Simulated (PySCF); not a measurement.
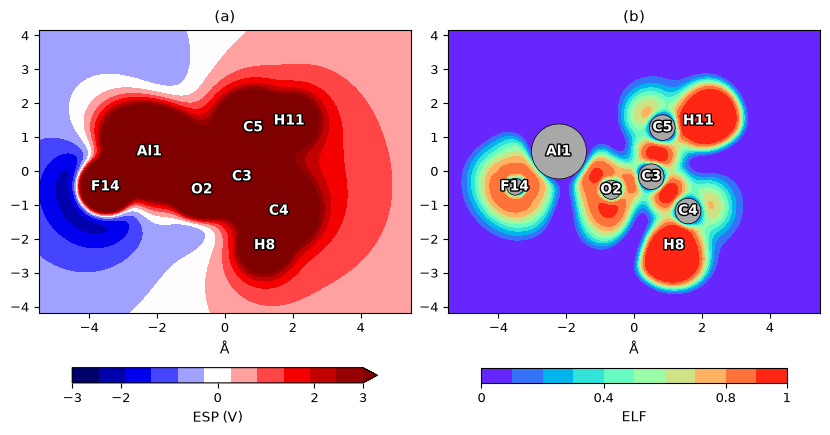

The picture shows: C3H6AlF3O (Al(OCMe2)F3). (a) molecular electrostatic potential; (b) electron localisation function on the plane of atoms C4, C3 and C5. Grey discs cover the atomic cores in the ELF map.

Geometry: PBE0-D3(BJ)/def2-SVP.

These are results of PBE0/pcSseg-1 Al:pcSseg-2, SCF density, gas phase, non-relativistic (PySCF 2.14.0), not measurements.

| atom | x (Å) | y (Å) | z (Å) |
| --- | --- | --- | --- |
| Al | -0.5089 | -1.0548 | -1.9895 |
| O | -0.4735 | -0.9604 | -0.0806 |
| C | -0.0162 | -0.0248 | 0.5878 |
| C | -0.0632 | -0.1108 | 2.0688 |
| C | 0.5727 | 1.1673 | -0.0715 |
| H | 0.9543 | 0.0072 | 2.4743 |
| H | -0.6512 | 0.7364 | 2.4585 |
| H | -0.5013 | -1.0612 | 2.3943 |
| H | -0.1874 | 1.5867 | -0.7531 |
| H | 1.3867 | 0.8161 | -0.7294 |
| H | 0.9315 | 1.9204 | 0.6384 |
| F | 1.1282 | -0.8818 | -2.3020 |
| F | -1.3847 | 0.3352 | -2.3196 |
| F | -1.2064 | -2.5194 | -2.3332 |

What does the map show?

The plane passes through Al, O, C, H and F nuclei. C–O (1.24 Å): the ELF peaks at about 0.85 between the atoms: a polar covalent bond. C–C (1.48 Å): the ELF peaks at about 0.95 between the atoms (a shared electron pair). Al–F (1.66 Å): the ELF peaks at about 0.85 in the valence shell of F, 0.5 Å from its nucleus, and is about 0.35 at the midpoint. Al–O (1.91 Å): the ELF peaks at about 0.95 in the valence shell of O, 0.5 Å from its nucleus, and is about 0.55 at the midpoint. C–H (1.10 Å): the ELF climbs to about 1 towards the hydrogen, as it does in any bond to H: a covalent bond by its length. The ELF also peaks beside O2 and F14, away from the bonds: lone-pair regions. Outside the dense part of the molecule the potential is most negative (−2.1 V) near F14.

The PBE0/pcSseg-1 Al:pcSseg-2 NMR shielding run behind this (14 atoms in its input) needed 33 s of wall time on one thread of Arm Neoverse V1, with a peak memory of 1.1 GiB. The host was shared, so the time is rough.
